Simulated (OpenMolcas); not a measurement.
# One shape, several levels: AlF3 (SMILES [F][Al]([F])[F])

We compute a comparison of 6 runs (HF/3-21G, HF/ANO-L-VTZP, B3LYP/6-31G*, r2SCAN/6-311G**, PBE/cc-pVTZ) of AlF3. 

Program for the calculation: OpenMolcas 26.06.

3 further runs of the same task are left out: 3 set aside as unsound or not needed.

## 1. Starting point

AlF3 has 4 atoms, charge 0, and is taken as a singlet. SMILES: `[F][Al]([F])[F]`. The shape comes from GFN2-xTB, which is rough for such elements, and wasn't checked as a minimum.

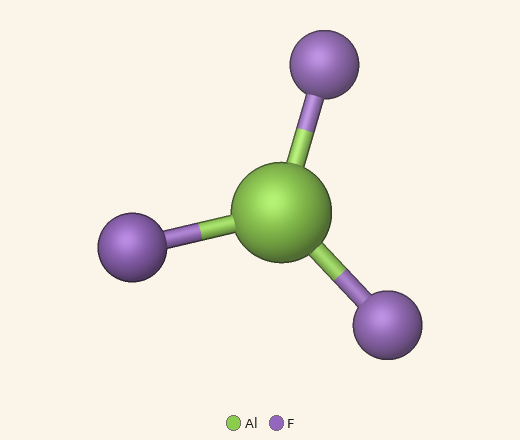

The structure, seen from a chosen angle (aluminium green, fluorine purple).

## 2. Energy and gradient at HF/3-21G (run 1)

Contents of run.inp:

```
&GATEWAY
 BasLib=$CurrDir
 Coord
 4
 bohr
 Al    -0.00037795    -0.00054802    -0.00238105
 F      3.08184095    -0.05119268     0.02549241
 F     -1.49579382     2.69473056    -0.03144504
 F     -1.58566919    -2.64298986     0.00831479
 Basis=3-21G
 Group=NoSym

&SEWARD

&SCF
 Thresholds=1e-10 1e-07 1e-07 1e-05
 PrOrbitals=1 1

&ALASKA
```

The basis set 3-21G is read from a file made from the Basis Set Exchange's data (not shown).

Started as:

```bash
$ export MOLCAS_MEM=1860
$ pymolcas run.inp > run.log
```

What it wrote:

```text
--- Start Module: gateway ---
[...]
--- Stop Module: gateway /rc=_RC_ALL_IS_WELL_ ---
[...]
      Basis functions           40
[...]
--- Start Module: scf ---
[...]
       Convergence after  13 Iterations
[...]
::    Total SCF energy                               -537.5232340085
[...]
      Total spin, S                                     0.0000000000
[...]
      Total electronic charge=   40.000000
      Total            charge=   -0.000000
[...]
      Dipole Moment (debye):
      Origin of the operator (angstrom)=   -0.0000   -0.0000   -0.0001
                   X= -2.4205E-03               Y= -3.6245E-03               Z= -1.6218E-02           Total=  1.6794E-02
      Quadrupole Moment (debye*angstrom):
[...]
--- Stop Module: scf /rc=_RC_ALL_IS_WELL_ ---
--- Start Module: alaska ---
[...]
 *              Molecular gradients               *
 **************************************************
  Irreducible representation: a
 ------------------------------------------------------------------------------------------
                              X                       Y                       Z
 ------------------------------------------------------------------------------------------
  AL1              -3.22980584012254E-04   -3.54670650077316E-04   -1.98526326858843E-04
  F2                3.00152086295569E-03   -1.98890522442596E-05    9.02520738894630E-05
  F3               -1.37749675869969E-03    2.53989082278316E-03    3.61850005538566E-05
  F4               -1.30104352028226E-03   -2.16533112044281E-03    7.20892524155026E-05
 ------------------------------------------------------------------------------------------
--- Stop Module: alaska /rc=_RC_ALL_IS_WELL_ ---
[...]
```

Wall time 1.9 s (1 thread of Arm Neoverse V2, shared host); peak memory 0.37 GiB.

## 3. Energy and forces at HF/ANO-L-VTZP (RICD fitting, PCM chlorobenzene) (run 2)

Contents of calc.inp:

```
&GATEWAY
Coord
4
bohr
Al    -0.00037795    -0.00054802    -0.00238105
F      3.08184095    -0.05119268     0.02549241
F     -1.49579382     2.69473056    -0.03144504
F     -1.58566919    -2.64298986     0.00831479
Basis = ANO-L-VTZP
Group = NoSym
RICD
RF-Input
PCM-Model
Solvent=chlorobenzene
End of RF-Input
&SEWARD
&SCF
RS-RFO
PrOrbitals = 0
&ALASKA
```

Started as:

```bash
$ export MOLCAS_MEM=1860
$ pymolcas calc.inp > calc.log
```

What it wrote:

```text
--- Start Module: gateway ---
[...]
--- Stop Module: gateway /rc=_RC_ALL_IS_WELL_ ---
[...]
      Basis functions          124
[...]
--- Start Module: scf ---
[...]
       Convergence after  10 Iterations
[...]
::    Total SCF energy                               -540.6655239534
[...]
      Total spin, S                                     0.0000000000
[...]
      Total electronic charge=   40.000000
      Total            charge=   -0.000000
[...]
      Dipole Moment (debye):
      Origin of the operator (angstrom)=   -0.0000   -0.0000   -0.0001
                   X= -2.2368E-03               Y= -4.6873E-03               Z= -1.7617E-02           Total=  1.8366E-02
      Quadrupole Moment (debye*angstrom):
[...]
--- Stop Module: scf /rc=_RC_ALL_IS_WELL_ ---
[...]
--- Start Module: alaska ---
[...]
 *              Molecular gradients               *
 **************************************************
  Irreducible representation: a
 ------------------------------------------------------------------------------------------
                              X                       Y                       Z
 ------------------------------------------------------------------------------------------
  AL1              -3.67174380139673E-04    5.98761015514853E-04   -1.84711660103719E-03
  F2               -7.17763285885198E-03    6.92804374063938E-05    3.44096024790519E-05
  F3                3.60992558640749E-03   -7.42244418423965E-03    1.25452863682662E-03
  F4                4.26287388940949E-03    7.62779665718583E-03    2.04030007803058E-04
 ------------------------------------------------------------------------------------------
--- Stop Module: alaska /rc=_RC_ALL_IS_WELL_ ---
[...]
```

Run time: 27 s. Hardware: 1 thread of Arm Neoverse V2, shared host; peak memory 0.27 GiB.

Runs 3 to 5 aren't shown in full; the table further down has their settings and results.

## 4. Energy and gradient at PBE/cc-pVTZ (run 6)

Contents of mol.xyz:

```xyz
4

Al    -0.000200    -0.000290    -0.001260
F      1.630840    -0.027090     0.013490
F     -0.791540     1.425990    -0.016640
F     -0.839100    -1.398610     0.004400
```

Contents of job.inp:

```
>>> EXPORT MOLCAS_PRINT=2
&GATEWAY
BasLib = $CurrDir
Coord = mol.xyz
Basis = cc-pVTZ
Group = NoSym
&SEWARD
GridInput
Grid=UltraFine
End of Grid
&SCF
KSDFT = PBE
Thresholds = 1e-10 1e-07 1e-07 1e-05
PrOrbitals = 0
&ALASKA
```

The basis set cc-pVTZ is read from a file made from the Basis Set Exchange's data (not shown).

Started as:

```bash
$ export MOLCAS_MEM=1860
$ pymolcas job.inp > job.log
```

What it wrote:

```text
--- Start Module: gateway ---
[...]
--- Stop Module: gateway /rc=_RC_ALL_IS_WELL_ ---
[...]
      Basis functions          124
[...]
--- Start Module: scf ---
[...]
       Convergence after  12 Iterations
[...]
::    Total KS-DFT energy                            -541.8850830871
[...]
      Total spin, S                                     0.0000000000
[...]
      Total electronic charge=   40.000000
      Total            charge=   -0.000000
[...]
      Dipole Moment (debye):
      Origin of the operator (angstrom)=   -0.0000   -0.0000   -0.0001
                   X= -2.3790E-03               Y= -3.3039E-03               Z= -1.2028E-02           Total=  1.2698E-02
      Quadrupole Moment (debye*angstrom):
[...]
--- Stop Module: scf /rc=_RC_ALL_IS_WELL_ ---
[...]
--- Start Module: alaska ---
[...]
 *              Molecular gradients               *
 **************************************************
  Irreducible representation: a
 ------------------------------------------------------------------------------------------
                              X                       Y                       Z
 ------------------------------------------------------------------------------------------
  AL1              -2.70072468024647E-04   -2.91258823876401E-04   -1.34810965123848E-04
  F2               -1.67014569899919E-02    2.95068779663454E-04   -8.89017679950588E-05
  F3                8.16841987348838E-03   -1.46795050524489E-02    2.20755697043801E-04
  F4                8.80310958457287E-03    1.46756950965852E-02    2.95703607447462E-06
 ------------------------------------------------------------------------------------------
--- Stop Module: alaska /rc=_RC_ALL_IS_WELL_ ---
[...]
```

Run time: 32 s. Hardware: 1 thread of Arm Neoverse V2, shared host; peak memory 0.82 GiB.

## 5. All runs side by side

| run | level | integral approximation | SCF convergence threshold | energy (Eh) | dipole moment (D) | HOMO energy (eV) | LUMO energy (eV) | wall time |
| --- | --- | --- | --- | --- | --- | --- | --- | --- |
| 1 | HF/3-21G | none | 1e-10 | -537.523234 | 0.02 | -16.34 | 2.16 | 1.9 s |
| 2 | HF/ANO-L-VTZP (RICD fitting, PCM chlorobenzene) | RICD | – | -540.665524 | 0.02 | -16.68 | 1.23 | 27 s |
| 3 | B3LYP/6-31G* (spherical functions) | none | 1e-10 | -542.163331 | 0.01 | -10.80 | -1.57 | 8.1 s |
| 4 | B3LYP/6-31G* (Cartesian functions) | none | 1e-10 | -542.170127 | 0.01 | -10.81 | -1.59 | 9.3 s |
| 5 | r2SCAN/6-311G** | none | 1e-10 | -542.116531 | 0.01 | -9.92 | -1.70 | 14 s |
| 6 | PBE/cc-pVTZ | none | 1e-10 | -541.885083 | 0.01 | -9.58 | -2.36 | 32 s |

## 6. Summary of results

```
                       quantity          value
            run 6: total energy  -541.88508 Eh
           run 6: dipole moment         0.01 D
             run 6: HOMO energy       -9.58 eV
             run 6: LUMO energy       -2.36 eV
           run 6: HOMO–LUMO gap        7.22 eV
run 6: largest force on an atom     0.880 eV/Å
```

The HOMO–LUMO gap runs from 7.22 eV (PBE/cc-pVTZ) to 18.49 eV (HF/3-21G). The two ends differ in method and basis. Totals of different functionals can't be ranked against each other. All runs together took 92 s, the longest 32 s.
